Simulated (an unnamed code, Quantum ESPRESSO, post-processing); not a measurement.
# Charging Ca(111), 5 layers, part 3 of 5

Aim: potential against charge for Ca(111), 5 layers facing a metal electrode, and the capacitance that follows.

Quantum ESPRESSO 7.5; plane-wave DFT, PBE, GBRV ultrasoft pseudopotentials; geometry by the unnamed code with PAW datasets.

So far. Step 3 (Ground state: charge -0.0404 e): Gauss's law asks for a slope of 180.95 q/A = -0.542 eV/Å in the gap; the run gives -0.540. Step 4 (Ground state: charge -0.0202 e): The electrode's potential over the Fermi level goes from 0.702 to 1.776 eV, the far face's from 2.986 to 2.985 eV.

## Step 5: Ground state

The input, q2.in:

```
&control
  prefix = 'q2'
  outdir = './out'
  pseudo_dir = './pseudo'
  calculation = 'scf'
  tprnfor = .true.
/
&system
  ibrav = 0
  nat = 5
  ntyp = 1
  ecutwfc = 40
  ecutrho = 200
  occupations = 'smearing'
  smearing = 'mv'
  degauss = 0.02
  assume_isolated = 'esm'
  esm_bc = 'bc3'
  tot_charge = 0.0
/
&electrons
  conv_thr = 1e-08
  mixing_beta = 0.4
  electron_maxstep = 120
  mixing_mode = 'local-TF'
  startingpot = 'file'
/
ATOMIC_SPECIES
  Ca  40.0780  ca_pbe_v1.uspp.F.UPF
CELL_PARAMETERS angstrom
  3.94565583902055 0.00000000000000 0.00000000000000
  1.97282791951028 3.41703819118220 0.00000000000000
  0.00000000000000 0.00000000000000 27.88645800830000
ATOMIC_POSITIONS crystal
  Ca  0.666666666667 0.666666666667 -0.210605955504
  Ca  0.000000000000 0.000000000000 -0.095079828104
  Ca  0.333333333333 0.333333333333 0.020446299396
  Ca  0.666666666667 0.666666666667 0.134705246001
  Ca  0.000000000000 -0.000000000000 0.246465654850
K_POINTS automatic
  6 6 1 0 0 0
```

Launch:

```bash
$ cp -r out/q1.save out/q2.save
$ OMP_NUM_THREADS=1 mpirun -n 4 pw.x -nk 2 -in q2.in > q2.out
```

What it wrote:

```text
[banner, memory and clock lines left out]
Program PWSCF v.7.5 starts
[...]
Message from routine setup:
[...]
number of electrons       =        50.00
     number of Kohn-Sham states=           30
     kinetic-energy cutoff     =      40.0000  Ry
     charge density cutoff     =     200.0000  Ry
[...]
number of k points=     7  Marzari-Vanderbilt smearing, width (Ry)=  0.0200
[...]
Dense  grid:   121185 G-vectors     FFT dimensions: (  36,  36, 240)
[...]
The initial density is read from file :
[...]
negative rho (up, down):  4.587E-06 0.000E+00
     Starting wfcs are   50 randomized atomic wfcs
[...]
negative rho (up, down):  4.656E-04 0.000E+00
[...]
estimated scf accuracy    <       5.70779093 Ry
[...]
negative rho (up, down):  2.226E-04 0.000E+00
[...]
estimated scf accuracy    <       0.99796163 Ry
[...]
estimated scf accuracy    <       0.41214465 Ry
[...]
estimated scf accuracy    <       0.25201014 Ry
[...]
estimated scf accuracy    <       7.44398595 Ry
[...]
estimated scf accuracy    <       0.33403705 Ry
[...]
estimated scf accuracy    <       0.16556738 Ry
[...]
estimated scf accuracy    <       0.01931062 Ry
[...]
estimated scf accuracy    <       0.35401895 Ry
[...]
estimated scf accuracy    <       1.05897167 Ry
[...]
estimated scf accuracy    <       1.64635157 Ry
[...]
estimated scf accuracy    <       0.88350352 Ry
[...]
estimated scf accuracy    <       0.80282297 Ry
[...]
estimated scf accuracy    <       0.03768692 Ry
[...]
estimated scf accuracy    <       0.01253416 Ry
[...]
estimated scf accuracy    <       0.01513438 Ry
[...]
estimated scf accuracy    <       0.01545970 Ry
[...]
estimated scf accuracy    <       0.00076488 Ry
[...]
estimated scf accuracy    <       0.00236313 Ry
[...]
estimated scf accuracy    <       0.00259568 Ry
[...]
estimated scf accuracy    <       0.00904568 Ry
[...]
estimated scf accuracy    <       0.00951677 Ry
[...]
estimated scf accuracy    <       0.00856931 Ry
[...]
estimated scf accuracy    <       0.00447206 Ry
[...]
estimated scf accuracy    <       0.00415249 Ry
[...]
estimated scf accuracy    <       0.00411557 Ry
[...]
negative rho (up, down):  4.607E-06 0.000E+00
[...]
estimated scf accuracy    <       0.00410261 Ry
[...]
estimated scf accuracy    <       0.00126243 Ry
[...]
estimated scf accuracy    <       0.00022091 Ry
[...]
estimated scf accuracy    <       0.00001487 Ry
[...]
estimated scf accuracy    <       0.00000463 Ry
[...]
negative rho (up, down):  3.779E-08 0.000E+00
[...]
estimated scf accuracy    <       0.00000750 Ry
[...]
negative rho (up, down):  5.046E-07 0.000E+00
[...]
estimated scf accuracy    <       0.00000162 Ry
[...]
negative rho (up, down):  1.158E-06 0.000E+00
[...]
estimated scf accuracy    <       0.00000052 Ry
[...]
negative rho (up, down):  1.177E-06 0.000E+00
[...]
estimated scf accuracy    <       0.00000014 Ry
[...]
negative rho (up, down):  5.423E-06 0.000E+00
[...]
estimated scf accuracy    <       0.00000009 Ry
[...]
negative rho (up, down):  6.965E-06 0.000E+00
[...]
estimated scf accuracy    <       0.00000012 Ry
[...]
negative rho (up, down):  7.604E-06 0.000E+00
[...]
estimated scf accuracy    <       0.00000001 Ry
[...]
negative rho (up, down):  7.497E-06 0.000E+00
[...]
estimated scf accuracy    <       0.00000001 Ry
[...]
negative rho (up, down):  7.933E-06 0.000E+00
[...]
the Fermi energy is    -2.9513 ev
!    total energy              =    -374.56669027 Ry
     estimated scf accuracy    <          8.2E-09 Ry
     smearing contrib. (-TS)   =      -0.00549019 Ry
     internal energy E=F+TS    =    -374.56120008 Ry
[...]
one-electron contribution =  -26810.51721895 Ry
     hartree contribution      =   13391.95204571 Ry
     xc contribution           =     -58.79740359 Ry
     ewald contribution        =   13102.80137676 Ry
     convergence has been achieved in  40 iterations
     negative rho (up, down):  7.933E-06 0.000E+00
[...]
Total force =     0.003497     Total SCF correction =     0.000372
[...]
```

Hardware: 4 MPI ranks of Arm Neoverse V1, shared host.

This step gave:

- Fermi energy: -2.951 eV
- vacuum line at the lower end of the cell, over the Fermi level: 2.981 eV
- slope of the potential above: 2.22e-4 eV/Å
- vacuum line at the upper end of the cell, over the Fermi level: 2.951 eV

The run needed 40 iterations to bring the estimated error under 1e-08 Ry.

The electrode's potential over the Fermi level goes from 1.776 to 2.951 eV, the far face's from 2.985 to 2.981 eV.

## Step 6: Ground state: charge 0.0202 e

q3.in, as its differences from the input of step 5:

```diff
@@ -1,3 +1,3 @@
 &control
-  prefix = 'q2'
+  prefix = 'q3'
   outdir = './out'
@@ -18,3 +18,3 @@
   esm_bc = 'bc3'
-  tot_charge = 0.0
+  tot_charge = 0.0202
 /
```

Launch:

```bash
$ cp -r out/q2.save out/q3.save
$ OMP_NUM_THREADS=1 mpirun -n 4 pw.x -nk 2 -in q3.in > q3.out
```

What it wrote:

```text
[banner, memory and clock lines left out]
Program PWSCF v.7.5 starts
[...]
Message from routine setup:
[...]
number of electrons       =        49.98
     number of Kohn-Sham states=           30
     kinetic-energy cutoff     =      40.0000  Ry
     charge density cutoff     =     200.0000  Ry
[...]
number of k points=     7  Marzari-Vanderbilt smearing, width (Ry)=  0.0200
[...]
Dense  grid:   121185 G-vectors     FFT dimensions: (  36,  36, 240)
[...]
The initial density is read from file :
[...]
negative rho (up, down):  7.930E-06 0.000E+00
     Starting wfcs are   50 randomized atomic wfcs
[...]
negative rho (up, down):  4.168E-04 0.000E+00
[...]
estimated scf accuracy    <       5.62734904 Ry
[...]
negative rho (up, down):  2.579E-04 0.000E+00
[...]
estimated scf accuracy    <       0.93629304 Ry
[...]
estimated scf accuracy    <       0.37457733 Ry
[...]
estimated scf accuracy    <       0.21757430 Ry
[...]
estimated scf accuracy    <       4.04903077 Ry
[...]
estimated scf accuracy    <       0.39420012 Ry
[...]
estimated scf accuracy    <       0.01395529 Ry
[...]
estimated scf accuracy    <       0.29337683 Ry
[...]
estimated scf accuracy    <       0.72870315 Ry
[...]
estimated scf accuracy    <       0.78014438 Ry
[...]
estimated scf accuracy    <       0.73782465 Ry
[...]
estimated scf accuracy    <       0.61892673 Ry
[...]
estimated scf accuracy    <       0.63060536 Ry
[...]
estimated scf accuracy    <       0.01457792 Ry
[...]
estimated scf accuracy    <       0.02249681 Ry
[...]
estimated scf accuracy    <       0.00459693 Ry
[...]
estimated scf accuracy    <       0.01604444 Ry
[...]
estimated scf accuracy    <       0.00279214 Ry
[...]
estimated scf accuracy    <       0.01291740 Ry
[...]
estimated scf accuracy    <       0.00126043 Ry
[...]
estimated scf accuracy    <       0.00158401 Ry
[...]
estimated scf accuracy    <       0.00041734 Ry
[...]
estimated scf accuracy    <       0.00030824 Ry
[...]
estimated scf accuracy    <       0.00011890 Ry
[...]
estimated scf accuracy    <       0.00016638 Ry
[...]
estimated scf accuracy    <       0.00006551 Ry
[...]
estimated scf accuracy    <       0.00002955 Ry
[...]
negative rho (up, down):  1.545E-08 0.000E+00
[...]
estimated scf accuracy    <       0.00003220 Ry
[...]
negative rho (up, down):  9.706E-07 0.000E+00
[...]
estimated scf accuracy    <       0.00001171 Ry
[...]
negative rho (up, down):  4.784E-06 0.000E+00
[...]
estimated scf accuracy    <       0.00000074 Ry
[...]
negative rho (up, down):  5.299E-06 0.000E+00
[...]
estimated scf accuracy    <       0.00000022 Ry
[...]
negative rho (up, down):  7.958E-06 0.000E+00
[...]
estimated scf accuracy    <       0.00000013 Ry
[...]
negative rho (up, down):  8.416E-06 0.000E+00
[...]
estimated scf accuracy    <       0.00000042 Ry
[...]
negative rho (up, down):  1.063E-05 0.000E+00
[...]
estimated scf accuracy    <       0.00000001 Ry
[...]
negative rho (up, down):  1.013E-05 0.000E+00
[...]
estimated scf accuracy    <       0.00000009 Ry
[...]
negative rho (up, down):  9.768E-06 0.000E+00
[...]
estimated scf accuracy    <       0.00000002 Ry
[...]
negative rho (up, down):  8.998E-06 0.000E+00
[...]
estimated scf accuracy    <       0.00000004 Ry
[...]
negative rho (up, down):  1.104E-05 0.000E+00
[...]
the Fermi energy is    -4.1919 ev
!    total energy              =    -374.56129307 Ry
     estimated scf accuracy    <          4.9E-09 Ry
     smearing contrib. (-TS)   =      -0.00546893 Ry
     internal energy E=F+TS    =    -374.55582414 Ry
[...]
one-electron contribution =  -26805.97587106 Ry
     hartree contribution      =   13387.41159382 Ry
     xc contribution           =     -58.79292367 Ry
     ewald contribution        =   13102.80137676 Ry
     convergence has been achieved in  38 iterations
     negative rho (up, down):  1.104E-05 0.000E+00
[...]
Total force =     0.003491     Total SCF correction =     0.000360
[...]
```

This step gave:

* Fermi energy: -4.192 eV
* vacuum line at the lower end of the cell, over the Fermi level: 2.992 eV
* slope of the potential above: 0.2711 eV/Å
* vacuum line at the upper end of the cell, over the Fermi level: 4.192 eV

The electrode's potential over the Fermi level goes from 2.951 to 4.192 eV, the far face's from 2.981 to 2.992 eV.

## Step 7: Ground state: charge 0.0404 e

q4.in, as its differences from the input of step 6:

```diff
@@ -1,3 +1,3 @@
 &control
-  prefix = 'q3'
+  prefix = 'q4'
   outdir = './out'
@@ -18,3 +18,3 @@
   esm_bc = 'bc3'
-  tot_charge = 0.0202
+  tot_charge = 0.0404
 /
```

Launch:

```bash
$ cp -r out/q3.save out/q4.save
$ OMP_NUM_THREADS=1 mpirun -n 4 pw.x -nk 2 -in q4.in > q4.out
```

What it wrote:

```text
[banner, memory and clock lines left out]
Program PWSCF v.7.5 starts
[...]
Message from routine setup:
[...]
number of electrons       =        49.96
     number of Kohn-Sham states=           30
     kinetic-energy cutoff     =      40.0000  Ry
     charge density cutoff     =     200.0000  Ry
[...]
number of k points=     7  Marzari-Vanderbilt smearing, width (Ry)=  0.0200
[...]
Dense  grid:   121185 G-vectors     FFT dimensions: (  36,  36, 240)
[...]
The initial density is read from file :
[...]
negative rho (up, down):  1.103E-05 0.000E+00
     Starting wfcs are   50 randomized atomic wfcs
[...]
negative rho (up, down):  3.484E-04 0.000E+00
[...]
estimated scf accuracy    <       5.48854960 Ry
[...]
negative rho (up, down):  1.670E-04 0.000E+00
[...]
estimated scf accuracy    <       0.87946123 Ry
[...]
estimated scf accuracy    <       0.33585706 Ry
[...]
estimated scf accuracy    <       0.18758608 Ry
[...]
estimated scf accuracy    <       2.68399991 Ry
[...]
estimated scf accuracy    <       0.49344521 Ry
[...]
estimated scf accuracy    <       0.03828064 Ry
[...]
estimated scf accuracy    <       0.60549163 Ry
[...]
estimated scf accuracy    <       0.46852257 Ry
[...]
estimated scf accuracy    <       0.57450494 Ry
[...]
estimated scf accuracy    <       0.96953953 Ry
[...]
estimated scf accuracy    <       0.75870813 Ry
[...]
negative rho (up, down):  3.173E-08 0.000E+00
[...]
estimated scf accuracy    <       0.00002537 Ry
[...]
negative rho (up, down):  1.257E-06 0.000E+00
[...]
estimated scf accuracy    <       0.00000746 Ry
[...]
negative rho (up, down):  7.274E-06 0.000E+00
[...]
estimated scf accuracy    <       0.00000318 Ry
[...]
negative rho (up, down):  1.396E-05 0.000E+00
[...]
estimated scf accuracy    <       0.00000035 Ry
[...]
negative rho (up, down):  1.244E-05 0.000E+00
[...]
estimated scf accuracy    <       0.00000032 Ry
[...]
negative rho (up, down):  1.391E-05 0.000E+00
[...]
estimated scf accuracy    <       0.00000002 Ry
[...]
negative rho (up, down):  1.385E-05 0.000E+00
[...]
estimated scf accuracy    <       0.00000003 Ry
[...]
negative rho (up, down):  1.309E-05 0.000E+00
[...]
estimated scf accuracy    <       0.00000001 Ry
[...]
negative rho (up, down):  1.521E-05 0.000E+00
[...]
estimated scf accuracy    <       0.00000003 Ry
[...]
negative rho (up, down):  1.379E-05 0.000E+00
[...]
the Fermi energy is    -5.4797 ev
!    total energy              =    -374.55408339 Ry
     estimated scf accuracy    <          4.9E-09 Ry
     smearing contrib. (-TS)   =      -0.00544789 Ry
     internal energy E=F+TS    =    -374.54863550 Ry
[...]
one-electron contribution =  -26801.21824025 Ry
     hartree contribution      =   13382.65630174 Ry
     xc contribution           =     -58.78807375 Ry
     ewald contribution        =   13102.80137676 Ry
     convergence has been achieved in  47 iterations
     negative rho (up, down):  1.379E-05 0.000E+00
[...]
Total force =     0.003460     Total SCF correction =     0.000310
[...]
```

Numbers from this step:

* Fermi energy: -5.480 eV
* vacuum line at the lower end of the cell, over the Fermi level: 2.981 eV
* slope of the potential above: 0.5420 eV/Å
* vacuum line at the upper end of the cell, over the Fermi level: 5.480 eV

The electrode's potential over the Fermi level goes from 4.192 to 5.480 eV, the far face's from 2.992 to 2.981 eV.

## Step 8: SCF with pw.x: charge 0.0809 e

q5.in, as its differences from the input of step 7:

```diff
@@ -1,3 +1,3 @@
 &control
-  prefix = 'q4'
+  prefix = 'q5'
   outdir = './out'
@@ -18,3 +18,3 @@
   esm_bc = 'bc3'
-  tot_charge = 0.0404
+  tot_charge = 0.0809
 /
```

Launch:

```bash
$ cp -r out/q4.save out/q5.save
$ OMP_NUM_THREADS=1 mpirun -n 4 pw.x -nk 2 -in q5.in > q5.out
```

What it wrote:

```text
[banner, memory and clock lines left out]
Program PWSCF v.7.5 starts
[...]
Message from routine setup:
[...]
number of electrons       =        49.92
     number of Kohn-Sham states=           30
     kinetic-energy cutoff     =      40.0000  Ry
     charge density cutoff     =     200.0000  Ry
[...]
number of k points=     7  Marzari-Vanderbilt smearing, width (Ry)=  0.0200
[...]
Dense  grid:   121185 G-vectors     FFT dimensions: (  36,  36, 240)
[...]
The initial density is read from file :
[...]
negative rho (up, down):  1.378E-05 0.000E+00
     Starting wfcs are   50 randomized atomic wfcs
[...]
negative rho (up, down):  4.419E-03 0.000E+00
[...]
estimated scf accuracy    <      19.58129476 Ry
[...]
negative rho (up, down):  3.008E-03 0.000E+00
[...]
estimated scf accuracy    <       4.01021668 Ry
[...]
estimated scf accuracy    <       2.48742867 Ry
[...]
estimated scf accuracy    <       1.54738382 Ry
[...]
negative rho (up, down):  1.229E-04 0.000E+00
[...]
estimated scf accuracy    <      95.49833546 Ry
[...]
negative rho (up, down):  8.016E-04 0.000E+00
[...]
estimated scf accuracy    <      32.32658693 Ry
[...]
negative rho (up, down):  8.452E-04 0.000E+00
[...]
estimated scf accuracy    <      20.91641621 Ry
[...]
negative rho (up, down):  1.308E-03 0.000E+00
[...]
estimated scf accuracy    <      20.40698967 Ry
[...]
negative rho (up, down):  1.498E-03 0.000E+00
[...]
estimated scf accuracy    <      19.51436567 Ry
[...]
negative rho (up, down):  1.332E-03 0.000E+00
[...]
estimated scf accuracy    <      19.28462374 Ry
[...]
negative rho (up, down):  2.037E-03 0.000E+00
[...]
estimated scf accuracy    <      18.76294620 Ry
[...]
negative rho (up, down):  4.611E-04 0.000E+00
[...]
estimated scf accuracy    <      23.92812463 Ry
[...]
negative rho (up, down):  4.098E-08 0.000E+00
[...]
estimated scf accuracy    <       0.00000547 Ry
[...]
negative rho (up, down):  2.792E-07 0.000E+00
[...]
estimated scf accuracy    <       0.00000304 Ry
[...]
negative rho (up, down):  1.436E-06 0.000E+00
[...]
estimated scf accuracy    <       0.00000115 Ry
[...]
negative rho (up, down):  3.439E-06 0.000E+00
[...]
estimated scf accuracy    <       0.00000046 Ry
[...]
negative rho (up, down):  5.335E-06 0.000E+00
[...]
estimated scf accuracy    <       0.00000034 Ry
[...]
negative rho (up, down):  8.134E-06 0.000E+00
[...]
estimated scf accuracy    <       0.00000014 Ry
[...]
negative rho (up, down):  7.599E-06 0.000E+00
[...]
estimated scf accuracy    <       0.00000007 Ry
[...]
negative rho (up, down):  1.367E-05 0.000E+00
[...]
estimated scf accuracy    <       0.00000005 Ry
[...]
negative rho (up, down):  1.498E-05 0.000E+00
[...]
estimated scf accuracy    <       0.00000010 Ry
[...]
negative rho (up, down):  1.796E-05 0.000E+00
[...]
the Fermi energy is    -8.1740 ev
!    total energy              =    -374.53377670 Ry
     estimated scf accuracy    <          6.8E-09 Ry
     smearing contrib. (-TS)   =      -0.00541620 Ry
     internal energy E=F+TS    =    -374.52836051 Ry
[...]
one-electron contribution =  -26791.30876898 Ry
     hartree contribution      =   13372.75652052 Ry
     xc contribution           =     -58.77748881 Ry
     ewald contribution        =   13102.80137676 Ry
     convergence has been achieved in  80 iterations
     negative rho (up, down):  1.796E-05 0.000E+00
[...]
Total force =     0.003653     Total SCF correction =     0.000404
[...]
```

This step gave:

```
Fermi energy                                                   : -8.174 eV
vacuum line at the lower end of the cell, over the Fermi level : 2.977 eV
slope of the potential above                                   : 1.085 eV/Å
vacuum line at the upper end of the cell, over the Fermi level : 8.174 eV
```

The electrode's potential over the Fermi level goes from 5.480 to 8.174 eV, the far face's from 2.981 to 2.977 eV.

Gauss's law asks for a slope of 180.95 q/A = 1.086 eV/Å in the gap; the run gives 1.085.

Each curve counts from the Fermi level of its own run.

The potential energy (potential at -0.0404 e) oscillates, so the rows of the table below give means over windows of 3.25 Å about each position, cut where the curve ends. Its maxima inside the range that stand out by 2 % of the span (Å: eV): -4.3: 1.63, -1.1: 1.69, 2.2: 1.61, 5.3: 1.44, 9.6: 2.67. Its minima: -5.9: -11.5, -2.7: -11.4, 0.6: -11.4, 3.7: -11.3, 6.9: -11.5.

The runs together. Potential energy against z; means over each step:

```csv
z (Å),potential at -0.0404 e (eV),potential at -0.0202 e (eV),potential at 0 e (eV),potential at 0.0202 e (eV),potential at 0.0404 e (eV),potential at 0.0809 e (eV)
-12.31,2.99,2.98,2.98,2.99,2.98,2.98
-9.06,2.73,2.73,2.72,2.73,2.72,2.72
-5.81,-3.45,-3.45,-3.46,-3.45,-3.46,-3.46
-2.56,-3.22,-3.22,-3.22,-3.22,-3.23,-3.23
0.69,-3.21,-3.22,-3.22,-3.21,-3.22,-3.22
3.94,-3.24,-3.24,-3.24,-3.24,-3.24,-3.25
7.19,-3.37,-3.39,-3.40,-3.41,-3.43,-3.44
10.44,2.35,2.55,2.82,3.14,3.50,4.31
13.69,1.24,2.05,2.95,3.92,4.94,7.09
```

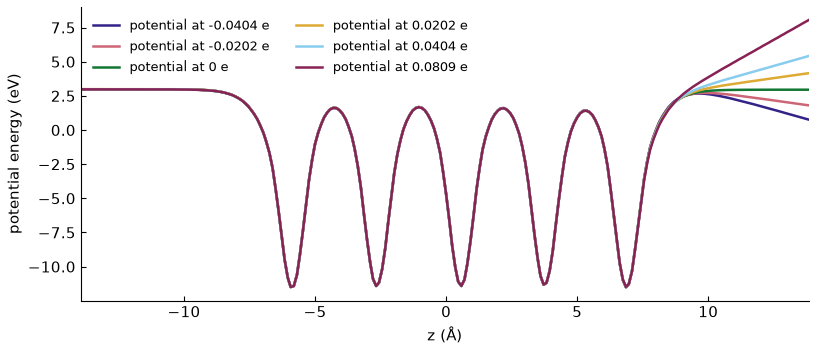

Potential energy, plotted against z.

## Step 9: Potential against charge, and the capacitance

This step gave:

```
mean capacitance (straight-line fit) : 1.919 μF/cm²
effective gap ε₀/C                   : 4.613 Å
```

Table of electrode's potential less the Fermi level by charge of the slab:

```csv
charge of the slab (1e13 e/cm²),electrode's potential less the Fermi level (eV)
-3.00,0.702
-1.50,1.78
0.00,2.95
1.50,4.19
3.00,5.48
6.00,8.17
```

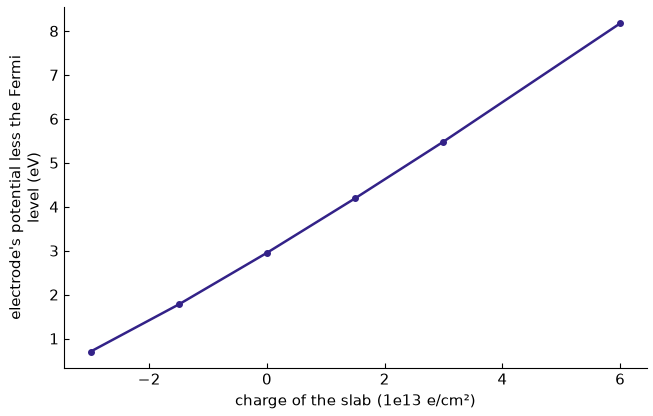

Electrode's potential less the Fermi level, plotted against charge of the slab.

Table of differential capacitance by charge of the slab:

```csv
charge of the slab (1e13 e/cm²),differential capacitance (μF/cm²)
-2.25,2.24
-0.75,2.04
0.75,1.94
2.25,1.86
4.50,1.79
```

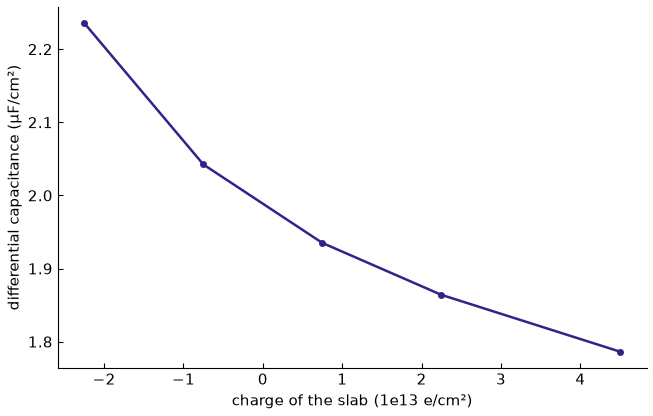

Differential capacitance, plotted against charge of the slab.

(Continued in part 4 of 5.)

[Logs are printed without paths, hosts, clocks, repeated set-up lines and the standing remarks that a program may print on its own settings, such as how far it seeks lower states.]

[Hosts, paths, dates, database ids (printed as entryN), source tags and the programs' standing remarks are cut or masked in the printed files.]

[Maps of the electrostatic potential energy from the unnamed code leave out the sawtooth potential of an applied field or a dipole correction, so their vacuum need not be flat; planar profiles and work functions include it.]
